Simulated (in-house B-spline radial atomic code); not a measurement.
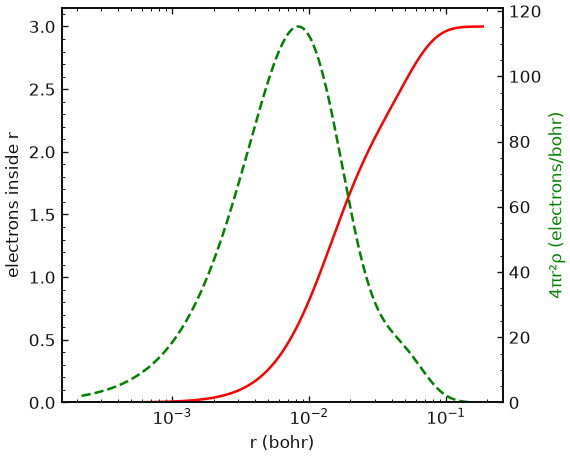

The uranium ion U⁸⁹⁺; electrons: [He] 2p1 (open shells shared over both j by 2j + 1). Theory: Dirac-Hartree-Fock, average of configuration, Fermi nucleus, basis-set limit (computed with an in-house B-spline radial code).

```
Z = 92
electrons = 3.0
configuration = [He] 2p1
hamiltonian = dirac
method = hf
spin_polarised = False
nucleus = fermi
rms_radius = 5.8571
mass_number = 238
atomic_mass = 238.050786936
speed_of_light = 137.035999084
```

The plot shows the number of electrons inside radius r (solid) and the radial density 4πr²ρ (dashed).

Question: Read the plot.

Answer: The count levels off at 3 electrons. Half of them lie within 0.0172 bohr, 90 % within 0.0594 bohr and 99 % within 0.103 bohr. The radial density has a single maximum, so no shell boundary shows.

The run behind this took 0.27 s on one thread (processor not recorded).
